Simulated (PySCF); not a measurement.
# NMR shielding calculation, with input and output: C5H4F2

System: C5H4F2.
Method: GIAO PBE0/def2-SVPD NMR shielding, non-relativistic, gas phase (PySCF 2.14.0).

Some settings of this run were made unusual or wrong on purpose. The geometry comes from this level: GFN2-xTB. Figures and captions count atoms from 1; the log counts them from 0 in places.

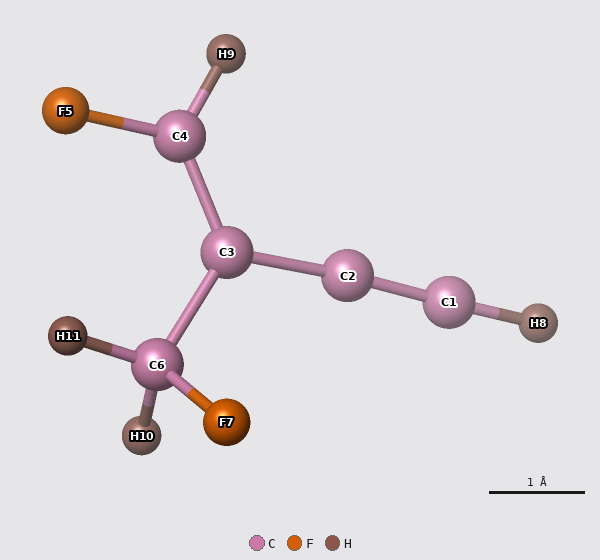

The structure (ball-and-stick view, seen at a tilt; atoms are numbered from 1 in the order of the input). Bond lengths as drawn: C–C 1.20 to 1.51 Å, C–F 1.34 to 1.37 Å and C–H 1.05 to 1.10 Å.

Input file:
```
{"job": {"kind": "nmr", "xc": "PBE0", "basis": "def2-SVPD", "pop": false, "grid": 0, "scf": {"max_cycle": 68}}, "charge": 0, "multiplicity": 1}
C      2.341288    -0.774248    -0.018415
C      1.255639    -0.265301    -0.071816
C     -0.060527     0.249478    -0.126398
C     -0.267957     1.563091    -0.194153
F     -1.498709     2.088951    -0.253134
C     -1.184966    -0.754054    -0.103215
F     -1.119617    -1.532200     1.026842
H      3.301262    -1.194289     0.029189
H      0.508259     2.313096    -0.222781
H     -1.111267    -1.438230    -0.957590
H     -2.157981    -0.253623    -0.094574
```

The first line tells a small driver script what to run in PySCF; the rest is the geometry in Å.

Run on 1 CPU thread, shared host.

Run as:
```bash
OMP_NUM_THREADS=1 python <driver script> task.json out
```

The program's output:
```
final grid: 10088 points
cycle   1  E = -391.6943665527  dE =  9.700e-01  |g| = 5.908e-01  |ddm| = 1.173e+01
cycle   2  E = -391.6203479704  dE =  7.402e-02  |g| = 8.576e-01  |ddm| = 2.526e+00
cycle   3  E = -391.7614606398  dE = -1.411e-01  |g| = 1.092e-01  |ddm| = 1.276e+00
cycle   4  E = -391.7632282787  dE = -1.768e-03  |g| = 7.387e-02  |ddm| = 2.484e-01
cycle   5  E = -391.7645378650  dE = -1.310e-03  |g| = 1.764e-02  |ddm| = 1.213e-01
cycle   6  E = -391.7646038367  dE = -6.597e-05  |g| = 6.063e-03  |ddm| = 5.531e-02
cycle   7  E = -391.7646115969  dE = -7.760e-06  |g| = 1.937e-03  |ddm| = 1.214e-02
cycle   8  E = -391.7646125521  dE = -9.552e-07  |g| = 2.598e-04  |ddm| = 3.761e-03
cycle   9  E = -391.7646125684  dE = -1.627e-08  |g| = 9.507e-05  |ddm| = 8.042e-04
cycle  10  E = -391.7646125705  dE = -2.156e-09  |g| = 1.679e-05  |ddm| = 2.956e-04
cycle  11  E = -391.7646125706  dE = -4.775e-11  |g| = 8.182e-06  |ddm| = 5.511e-05
converged SCF energy = -391.7646125706

GIAO shielding tensors (ppm)
atom      isotropic    diamagn.    paramagn.     s11        s22        s33       span
  0 C      112.412     270.856    -158.444     53.233     67.523    216.480    163.247
  1 C      121.001     152.824     -31.823     29.272     36.676    297.055    267.783
  2 C       87.040     285.073    -198.033     -4.231    105.874    159.478    163.709
  3 C       38.323     262.254    -223.931    -49.691     70.230     94.431    144.122
  4 F      303.484     459.906    -156.422    217.799    254.885    437.769    219.970
  5 C      119.749     235.199    -115.449     88.487    100.019    170.742     82.256
  6 F      426.244     462.577     -36.333    390.172    420.358    468.201     78.029
  7 H       29.239      45.111     -15.873     25.101     25.422     37.193     12.092
  8 H       24.545      27.896      -3.351     21.691     23.865     28.081      6.390
  9 H       26.906      21.819       5.087     23.517     26.465     30.736      7.219
 10 H       26.147      26.710      -0.563     22.051     26.495     29.895      7.844
```

Outcome:

| quantity | value |
| --- | --- |
| outcome | converged |
| total energy | −391.764613 hartree |
| HOMO | −7.38 eV |
| LUMO | −1.16 eV |
| dipole moment | 1.81 D |
| isotropic shielding, C | 38.3 to 121.0 ppm |
| isotropic shielding, F | 303.5 to 426.2 ppm |
| isotropic shielding, H | 24.5 to 29.2 ppm |
| wall time | 12 s |
| peak memory | 0.77 GiB |

What went wrong:

Some settings of this run were drawn to be unusual or wrong; see grid = 0. It converged; results that depend on the unusual settings are not reference values.

Hardware used: one thread of Arm Neoverse N1. The machine was shared with other jobs.
